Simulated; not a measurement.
Single-point calculation, with input and output: PH$_{2}$

The run: single-point calculation of PH$_{2}$, multiplicity 2. Method and program: wB97M-V/def2-SVP, UKS.

The geometry was optimised with B3LYP/def2-SVP.

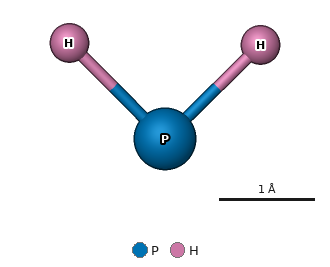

Fig. 1: The input geometry (ball-and-stick view, seen at a tilt). Bond lengths as drawn: H–P 1.44 Å.

## Results in brief

```tsv
quantity	value
outcome	converged
total energy	−342.360660 hartree
basis functions	28
⟨S²⟩	0.752
SCF solution under orbital rotations	stable
hardware	1 thread of Arm Neoverse V1, 24 GiB of memory available, shared host
wall time	2 s
peak memory	0.12 GiB
```

## The input
```yaml
crystal:
  periodic: [false, false, false]
  atoms:
    - {symbol: P, position_ang: [-0.942033, -0.826496, 1.275339]}
    - {symbol: H, position_ang: [-0.303955, -1.594477, 2.306105]}
    - {symbol: H, position_ang: [-1.614112, -1.989127, 0.769356]}
basis:
  gaussian: {orbitals: def2-SVP}
magnetization: {spin_polarized: true, initial_magnetization: 1}
hamiltonian: {xc: {name: wB97M-V}}
```

Launch command:
```bash
dft run job.yaml --threads 1 --pin off --max-ram 3480MiB --events-out events.jsonl --progress --plain --runs-dir runs
```

## Output
```
Functional definition: wB97M-V
  name "wB97M-V"
  parameter omega = 0.3/bohr
  parameter cx = 0.15
  parameter cx01 = 1.007
  parameter cx10 = 0.259
  parameter css00 = 0.443
  parameter css04 = -1.437
  parameter css10 = -4.535
  parameter css20 = -3.390
  parameter css43 = 4.278
  parameter cos00 = 1.000
  parameter cos10 = 1.358
  parameter cos20 = 2.924
  parameter cos21 = -8.812
  parameter cos60 = -1.390
  parameter cos61 = 9.142
  parameter b = 6.0
  parameter c = 0.01
  gx(w, u) = 1 - cx + cx01*u + cx10*w
  gss(w, u) = css00 + css04*u^4 + css10*w + css20*w^2 + css43*w^4*u^3
  gos(w, u) = cos00 + cos10*w + (cos20 + cos21*u)*w^2 + (cos60 + cos61*u)*w^6
  exchange = spin_sum(e_x_unif_sr(omega)*gx(b97_w, b97_u_x)) + cx*exact_x_sr(omega) + exact_x_lr(omega)
  correlation = spin_sum(e_c_pw_mod_same_spin*gss(b97_w, b97_u_same))
      + integral(e_c_pw_mod_opposite_spin*gos(b97_w_opposite, b97_u_opposite)) + vv10(b, c)
264 factors; integrals over basis functions are off by at most 8.4e-4 eV
102 factors; integrals over basis functions are off by at most 6.5e-6 eV
mean field evaluation 1: about -9316.0081 eV, gradient 2.8e0 eV
mean field evaluation 2: about -9316.0828 eV, gradient 8.6e-1 eV
mean field evaluation 4: about -9316.1071 eV, gradient 3.2e-1 eV
mean field evaluation 8: about -9316.1081 eV, gradient 3.9e-3 eV
mean field -9316.10814063 eV, -342.3606594831 hartree, gradient 4.2e-5 eV, S^2 0.752121; 0 other end points of the search recorded, 0 dependent functions left out
reference -9316.10816569 eV, -342.3606604042 hartree; 9, 8 occupied and 19, 20 virtual orbitals, 264 factors
Total energy: -9316.10816569 eV, -342.3606604042 hartree
```
